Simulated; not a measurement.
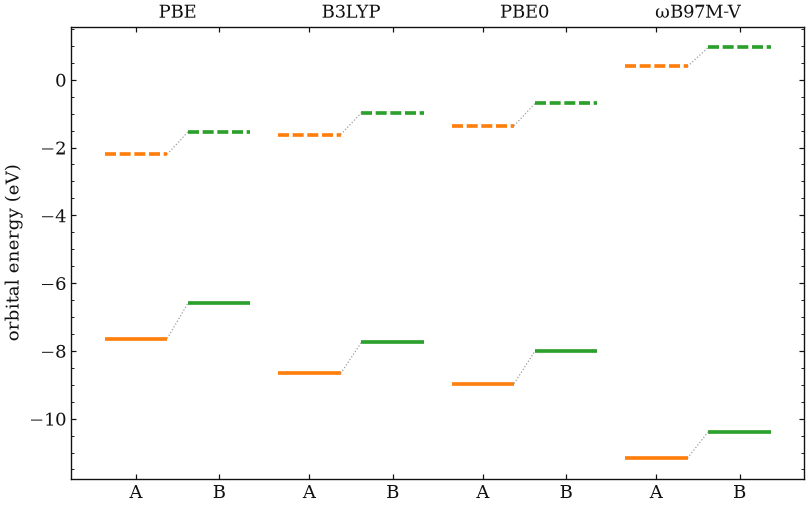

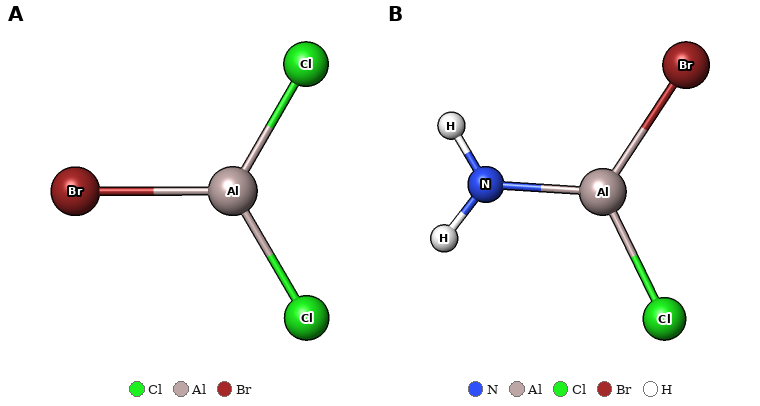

One change: A, AlBrCl₂ (SMILES [Cl][Al]([Cl])[Br]), becomes B, AlNH₂BrCl (SMILES [NH2][Al]([Cl])[Br]). Cl on Al is replaced by NH₂. HOMO (solid) and LUMO (dashed) computed in def2-TZVPP at PBE0-D4/def2-TZVP geometries, both minima by their frequencies, gas phase. Empty levels above zero depend strongly on the basis.

> What does the change do to HOMO and LUMO?

PBE: the HOMO rises by 1.05 eV, the LUMO rises by 0.67 eV, and the separation goes from 5.44 to 5.06 eV. B3LYP: the HOMO rises by 0.92 eV, the LUMO rises by 0.65 eV, and the separation goes from 7.05 to 6.78 eV. PBE0: the HOMO rises by 0.95 eV, the LUMO rises by 0.66 eV, and the separation goes from 7.60 to 7.31 eV. ωB97M-V: the HOMO rises by 0.79 eV, the LUMO rises by 0.56 eV, and the separation goes from 11.56 to 11.34 eV.

> Do the functionals agree on the effect?

They agree on the direction for both levels; the HOMO shift lies between 0.79 and 1.05 eV and the LUMO shift between 0.56 and 0.67 eV, while the separations themselves differ by up to 6.3 eV between functionals.
